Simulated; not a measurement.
# antimonene 4 layers: electron bands

Antimonene 4 layers; a = 4.066 Å in the plane. The bands below were taken from a PBE calculation by the program (a plane-wave cutoff of 420 eV and 12 × 12 × 1 k-points). Zero is the top of the valence band.

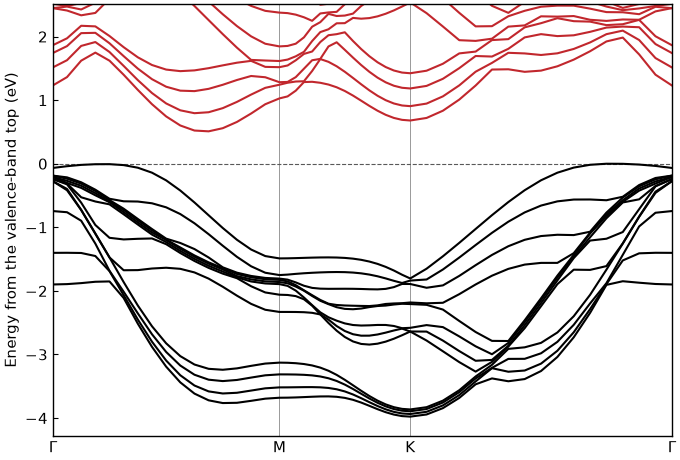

On the lines shown, the highest filled state is between Γ and K (about 25 % of the way from Γ), the lowest empty one between M and Γ (about 31 % of the way from M). That makes an indirect gap of 0.51 eV. Vertical transitions start at 1.01 eV, between Γ and M (about 50 % of the way from Γ). Another maximum, between Γ and M (about 25 % of the way from Γ), lies only 7 meV lower. The top valence bands (12 of them) reach down to −4.0 eV. Spin–orbit coupling is left out.

| point | highest filled (eV) | lowest empty (eV) | difference (eV) |
| --- | --- | --- | --- |
| Γ | −0.07 | 1.23 | 1.30 |
| M | −1.49 | 1.03 | 2.52 |
| K | −1.80 | 0.68 | 2.48 |

The run (SCF, bands and DOS, PBE-D3(BJ), Sb, 8 atoms, k-mesh 12×12×1, cutoff 420 eV) took 29 s on 4 threads of Intel Xeon Platinum 8375C at 2.90GHz (Ice Lake), shared host.
